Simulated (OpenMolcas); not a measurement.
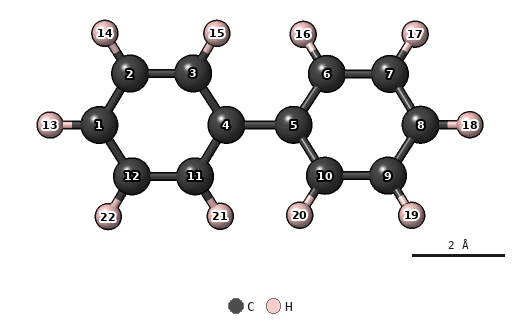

*The structure as given in the input (ball-and-stick view, seen at a tilt; atoms are numbered from 1 in the order of the input).*

Bond lengths as drawn: C–C 1.38 to 1.47 Å and C–H 1.08 Å.

## Run report: C12H10, single-point calculation (part 1 of 2)

The run: single-point calculation of C12H10 (biphenyl), SMILES c1ccc(-c2ccccc2)cc1. Method and program: CASPT2/ANO-XS-VDZ, DKH2 (OpenMolcas 26.06).

The geometry comes from this level: GFN2-xTB.

Input
```
* C12H10 CASPT2
>>> EXPORT MOLCAS_PRINT=2
&GATEWAY
Coord
22
bohr
C      3.71000481    -3.43637247    -4.33455930
C      2.61243298    -4.64944436    -2.29180315
C      1.15311088    -3.30382708    -0.59361967
C      0.77174525    -0.71785026    -0.90595360
C     -0.77507117     0.71679202     0.90381821
C     -3.01197778    -0.29302093     1.85663702
C     -4.46559291     1.05822773     3.55557640
C     -3.70681118     3.43758190     4.33665689
C     -1.48526804     4.45911115     3.40494633
C     -0.03269226     3.11321041     1.70101807
C      1.88651359     0.48188016    -2.96681332
C      3.34010982    -0.86755437    -4.66743456
H      4.84856480    -4.48957353    -5.66141160
H      2.89912333    -6.65266744    -2.02011723
H      0.32975721    -4.25477506     1.01453726
H     -3.63035286    -2.13404882     1.22818970
H     -6.20032370     0.25354455     4.27059207
H     -4.84230981     4.49117980     5.66583356
H     -0.87987538     6.31200651     4.01268225
H      1.71575794     3.90784024     1.00784763
H      1.57756227     2.47941516    -3.25565796
H      4.18557329     0.08832580    -6.26096501
Basis
ANO-XS-VDZ
Group
NoSym
RICD
&SEWARD
Relativistic
R02E00
&RASSCF
FileOrb
$CurrDir/step2.RasOrb
Spin
1
Nactel
2 0 0
Inactive
40
Ras2
2
OrbListing
Nothing
OrbAppear
Compact
&CASPT2
Imaginary
0.2
```

Launch command:
```bash
export MOLCAS_MEM=1860
pymolcas step3.input > step3.log
```

Output
```
--- Start Module: gateway ---

                                              &GATEWAY

                       available to each process: 1.9 GB of memory, 1 thread

++    Symmetry information:
      ---------------------

                    Character Table for C1

                             E
                    a        1  x, y, xy, Rz, z, xz, Ry, yz, Rx, I
--

++    Basis set information:
      ----------------------

      Basis set label: C.ANO-XS...3S2P.

      Electronic valence basis set:
      ------------------
      Associated Effective Charge   6.000000 au
      Associated Actual Charge      6.000000 au
      Nuclear Model: Finite nucleus - Gaussian distribution
        Gaussian exponent, Xi/bohr**(-2):  6.80775E+08

      Shell  nPrim  nBasis  Cartesian Spherical Contaminant
         s       8       3        X
         p       4       2        X

      Basis set label: H.ANO-XS...2S.

      Electronic valence basis set:
      ------------------
      Associated Effective Charge   1.000000 au
      Associated Actual Charge      1.000000 au
      Nuclear Model: Finite nucleus - Gaussian distribution
        Gaussian exponent, Xi/bohr**(-2):  2.12482E+09

      Shell  nPrim  nBasis  Cartesian Spherical Contaminant
         s       4       2        X
--

++    Molecular structure info:
      -------------------------

                    ************************************************
                    **** Cartesian Coordinates / bohr, angstrom ****
                    ************************************************

     Center  Label                x              y              z                     x              y              z
        1      C1               3.710005      -3.436372      -4.334559              1.963250      -1.818450      -2.293750
        2      C2               2.612433      -4.649444      -2.291803              1.382440      -2.460380      -1.212770
        3      C3               1.153111      -3.303827      -0.593620              0.610200      -1.748310      -0.314130
        4      C4               0.771745      -0.717850      -0.905954              0.408390      -0.379870      -0.479410
        5      C5              -0.775071       0.716792       0.903818             -0.410150       0.379310       0.478280
        6      C6              -3.011978      -0.293021       1.856637             -1.593870      -0.155060       0.982490
        7      C7              -4.465593       1.058228       3.555576             -2.363090       0.559990       1.881530
        8      C8              -3.706811       3.437582       4.336657             -1.961560       1.819090       2.294860
        9      C9              -1.485268       4.459111       3.404946             -0.785970       2.359660       1.801820
       10      C10             -0.032692       3.113210       1.701018             -0.017300       1.647440       0.900140
       11      C11              1.886514       0.481880      -2.966813              0.998300       0.255000      -1.569970
       12      C12              3.340110      -0.867554      -4.667435              1.767510      -0.459090      -2.469900
       13      H13              4.848565      -4.489574      -5.661412              2.565750      -2.375780      -2.995890
       14      H14              2.899123      -6.652667      -2.020117              1.534150      -3.520440      -1.069000
       15      H15              0.329757      -4.254775       1.014537              0.174500      -2.251530       0.536870
       16      H16             -3.630353      -2.134049       1.228190             -1.921100      -1.129290       0.649930
       17      H17             -6.200324       0.253545       4.270592             -3.281070       0.134170       2.259900
       18      H18             -4.842310       4.491180       5.665834             -2.562440       2.376630       2.998230
       19      H19             -0.879875       6.312007       4.012682             -0.465610       3.340170       2.123420
       20      H20              1.715758       3.907840       1.007848              0.907940       2.067940       0.533330
       21      H21              1.577562       2.479415      -3.255658              0.834810       1.312050      -1.722820
       22      H22              4.185573       0.088326      -6.260965              2.214910       0.046740      -3.313160

                    *************************************************
                    **** InterNuclear Distances / bohr, angstrom ****
                    *************************************************

     Atom centers         bohr        angstrom
   13 H13       1 C1      2.041100        1.080103
   18 H18       8 C8
   16 H16       6 C6      2.041254        1.080185
   22 H22      12 C12     2.041532        1.080332
   17 H17       7 C7      2.041581        1.080358
   15 H15       3 C3      2.041662        1.080401
   14 H14       2 C2      2.041790        1.080469
   20 H20      10 C10
   19 H19       9 C9      2.041820        1.080485
   21 H21      11 C11
    3 C3        2 C2      2.612304        1.382372
   10 C10       9 C9      2.612431        1.382439
    7 C7        6 C6      2.612521        1.382486
   12 C12      11 C11     2.612667        1.382564
   12 C12       1 C1      2.616573        1.384631
    9 C9        8 C8      2.616651        1.384672
    8 C8        7 C7      2.616708        1.384702
    2 C2        1 C1      2.617071        1.384894
   11 C11       4 C4      2.632338        1.392973
   10 C10       5 C5      2.632390        1.393001
    4 C4        3 C3      2.632540        1.393080
    6 C6        5 C5      2.632743        1.393188
    5 C5        4 C4      2.779589        1.470895
   17 H17       6 C6      4.036268        2.135901
   22 H22      11 C11     4.036334        2.135936
   19 H19      10 C10     4.036559        2.136055
   20 H20       9 C9      4.036898        2.136235
   14 H14       3 C3      4.037101        2.136342
   15 H15       2 C2
   21 H21      12 C12     4.037560        2.136585
   16 H16       7 C7      4.037943        2.136787
   14 H14       1 C1      4.044592        2.140306
   19 H19       8 C8      4.044607        2.140314
   17 H17       8 C8      4.044757        2.140393
   22 H22       1 C1      4.044836        2.140435
   13 H13       2 C2      4.047234        2.141704
   18 H18       7 C7      4.047253        2.141714
   13 H13      12 C12     4.047514        2.141852
   18 H18       9 C9
   16 H16       5 C5      4.047857        2.142034
   21 H21       4 C4      4.048822        2.142544
   15 H15       4 C4      4.048886        2.142578
   20 H20       5 C5      4.049425        2.142863
   16 H16      15 H15     4.497288        2.379862
   21 H21      20 H20     4.498553        2.380532
    9 C9        7 C7      4.524493        2.394258
   12 C12       2 C2      4.525023        2.394539
   11 C11       3 C3      4.527859        2.396040
   10 C10       6 C6      4.527999        2.396114
   11 C11       1 C1      4.533051        2.398787
    3 C3        1 C1      4.533200        2.398866
    8 C8        6 C6      4.533287        2.398912
   10 C10       8 C8      4.533317        2.398928
    9 C9        5 C5      4.556860        2.411387
    4 C4        2 C2      4.556988        2.411454
   12 C12       4 C4      4.557153        2.411542
    7 C7        5 C5      4.557231        2.411583
   20 H20      19 H19     4.641806        2.456338
   22 H22      21 H21     4.642295        2.456597
   15 H15      14 H14     4.643346        2.457153
   17 H17      16 H16     4.643443        2.457204
   14 H14      13 H13     4.662437        2.467256
   18 H18      17 H17     4.663524        2.467830
   19 H19      18 H18     4.663604        2.467873
   22 H22      13 H13     4.664353        2.468269
   10 C10       4 C4      4.703238        2.488846
   11 C11       5 C5      4.703297        2.488878
    5 C5        3 C3      4.703784        2.489135
    6 C6        4 C4      4.704141        2.489324
   16 H16       4 C4      5.093000        2.695100
   21 H21       5 C5      5.093424        2.695324
   15 H15       5 C5      5.094054        2.695657
   20 H20       4 C4      5.094194        2.695731
    9 C9        6 C6      5.225980        2.765469
   10 C10       7 C7      5.226179        2.765575
   11 C11       2 C2      5.226193        2.765582
   12 C12       3 C3      5.226314        2.765646
   21 H21      10 C10     5.250072        2.778218
   20 H20      11 C11     5.250170        2.778271
   16 H16       3 C3      5.250609        2.778503
   15 H15       6 C6      5.250888        2.778650
    4 C4        1 C1      5.270585        2.789074
    8 C8        5 C5      5.270880        2.789230
--

            Nuclear Potential Energy            604.04131282 au

--- Stop Module: gateway /rc=_RC_ALL_IS_WELL_ ---

--- Start Module: seward ---

                                              &SEWARD

                       available to each process: 1.9 GB of memory, 1 thread

               SEWARD will generate:
                  Multipole Moment integrals up to order  2
                  Kinetic Energy integrals
                  Nuclear Attraction integrals (finite nuclei - Gaussian type)
                  One-Electron Hamiltonian integrals
                  Velocity integrals
                  Relativistic Douglas-Kroll-Hess integrals:
                    - Parametrization         : EXP
                    - DKH order of Hamiltonian: 2
                    - DKH order of Properties : 0
                         - multipole moment operators
                         - electric potential operators
                         - contact operators
                  Orbital angular momentum around ( -0.0002  -0.0001  -0.0001 )
                  Velocity quadrupole around ( -0.0002  -0.0001  -0.0001 )
                  RI decomposed two-electron repulsion integrals stored Cholesky style
                   - acCD auxiliary basis
                   - CD Threshold:   1.00E-04

                   Integrals are discarded if absolute value <: 1.00E-14
                   Integral cutoff threshold is set to       <: 1.00E-16

            Nuclear Potential Energy            604.04131282 au

      Basis set specifications :
      Symmetry species         a
      Basis functions          128

--- Stop Module: seward /rc=_RC_ALL_IS_WELL_ ---
--- Module seward spent 1 second ---

--- Start Module: rasscf ---

                                              &RASSCF

                       available to each process: 1.9 GB of memory, 1 thread

      Header of the ONEINT file:
      --------------------------

      OrdInt status: non-squared

      Cartesian coordinates in angstrom:
      -----------------------------------------------------
      No.  Label        X            Y            Z
      -----------------------------------------------------
       1   C1         1.96325000  -1.81845000  -2.29375000
       2   C2         1.38244000  -2.46038000  -1.21277000
       3   C3         0.61020000  -1.74831000  -0.31413000
       4   C4         0.40839000  -0.37987000  -0.47941000
       5   C5        -0.41015000   0.37931000   0.47828000
       6   C6        -1.59387000  -0.15506000   0.98249000
       7   C7        -2.36309000   0.55999000   1.88153000
       8   C8        -1.96156000   1.81909000   2.29486000
       9   C9        -0.78597000   2.35966000   1.80182000
      10   C10       -0.01730000   1.64744000   0.90014000
      11   C11        0.99830000   0.25500000  -1.56997000
      12   C12        1.76751000  -0.45909000  -2.46990000
      13   H13        2.56575000  -2.37578000  -2.99589000
      14   H14        1.53415000  -3.52044000  -1.06900000
      15   H15        0.17450000  -2.25153000   0.53687000
      16   H16       -1.92110000  -1.12929000   0.64993000
      17   H17       -3.28107000   0.13417000   2.25990000
      18   H18       -2.56244000   2.37663000   2.99823000
      19   H19       -0.46561000   3.34017000   2.12342000
      20   H20        0.90794000   2.06794000   0.53333000
      21   H21        0.83481000   1.31205000  -1.72282000
      22   H22        2.21491000   0.04674000  -3.31316000
      -----------------------------------------------------
      Nuclear repulsion energy =  604.04131282

++    Wave function specifications:
      -----------------------------

      Number of closed shell electrons          80
      Number of electrons in active shells       2
      Max number of holes in RAS1 space          0
      Max nr of electrons in RAS3 space          0
      Number of inactive orbitals               40
      Number of active orbitals                  2
      Number of secondary orbitals              86
      Spin quantum number                      0.0
      State symmetry                             1
--

++    Orbital specifications:
      -----------------------

      Symmetry species                           1
                                                 a
      Frozen orbitals                            0
      Inactive orbitals                         40
      Active orbitals                            2
      RAS1 orbitals                              0
      RAS2 orbitals                              2
      RAS3 orbitals                              0
      Secondary orbitals                        86
      Deleted orbitals                           0
      Number of basis functions                128
--

++    CI expansion specifications:
      ----------------------------

      Number of CSFs                             3
      Number of spin combinations                3
      Number of determinants                     4
      Number of root(s) required                 1
      Root chosen for geometry opt.              1
      CI root used                               1

      highest root included in the CI            1
      max. size of the explicit Hamiltonian      3
--

++    Optimization specifications:
      ----------------------------

      RASSCF algorithm: LK RI/DF
      Maximum number of macro iterations       200
      Maximum number of SX iterations          100
      Threshold for RASSCF energy            1.000E-08
      Threshold for max MO rotation          1.000E-01
      Threshold for max BLB element          1.000E-04
      Level shift parameter                  5.000E-01
      Make Quasi-Newton update
--

      The MO-coefficients are taken from the file:
      step2.RasOrb
      Title: RASSCF average (pseudo-natural) orbitals

      Total molecular charge    0.00
```

Timing: the OpenMolcas run behind this (22 atoms in its input) took 13 s of wall time on one thread of Arm Neoverse V1. The host was shared with other jobs.
